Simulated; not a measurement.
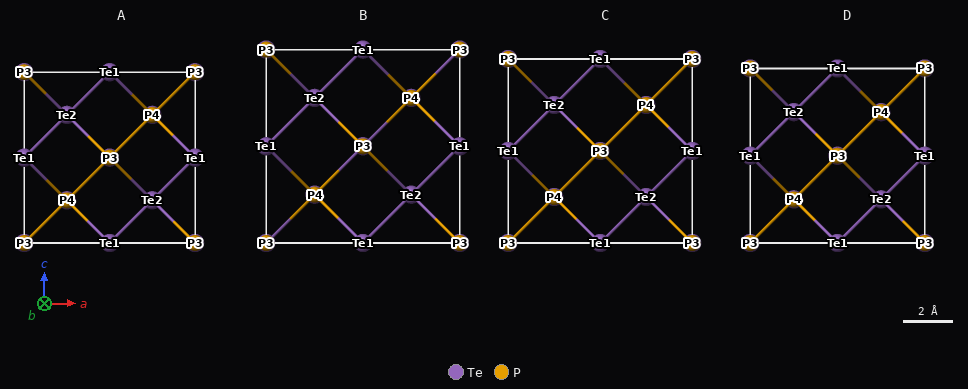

4 geometries from one relaxation of solid TeP (a generated structure, set up in Fd-3m) (coarse preliminary run), in shuffled order. Style: ball-and-stick. Shown: the conventional cell (4 times the calculation's cell), along the b axis. Lengths and directions refer to the drawn axes.

Computed with DFT PBE, scalar-relativistic, plane waves, PAW. (plane-wave cutoff 420 eV; k-point mesh 4 × 4 × 4; occupations gaussian; smearing width 0.1 eV; no spin polarisation; cell and atoms relaxed; force threshold 0.04 eV/Å; at most 70 steps)

Order the frames from highest to lowest energy.

B, C, D, A. They are steps 0, 1, 2, 5, at +502 meV per atom, +207 meV per atom, +19.4 meV per atom relative to the last. The atoms keep their places relative to the cell (all moves are under 0.005 Å). The drawn cell changes as follows: a = b = c 7.993 → 7.057 Å (−11.7 %); the volume changes by −31.2 %. Among the contacts that change: Te1–P4 3.461 → 3.056 Å, Te1–Te2 3.461 → 3.056 Å, P3–P4 3.461 → 3.056 Å. The space group stays Fd-3m (No. 227). The energy falls by 502 meV per atom in 4 accepted moves (5 points after the start). All forces vanish by symmetry, so only the cell relaxes. Pressure: −11.19 GPa at the start and 0.05 GPa at the end. The SCF was repeated once at an unchanged geometry on a basis and grid sized afresh for the cell, which shifted the energy by 0.7 meV per atom at most. Cost: 8.9 s on 1 thread of Arm Neoverse V2 (shared host), peak memory 0.36 GiB.
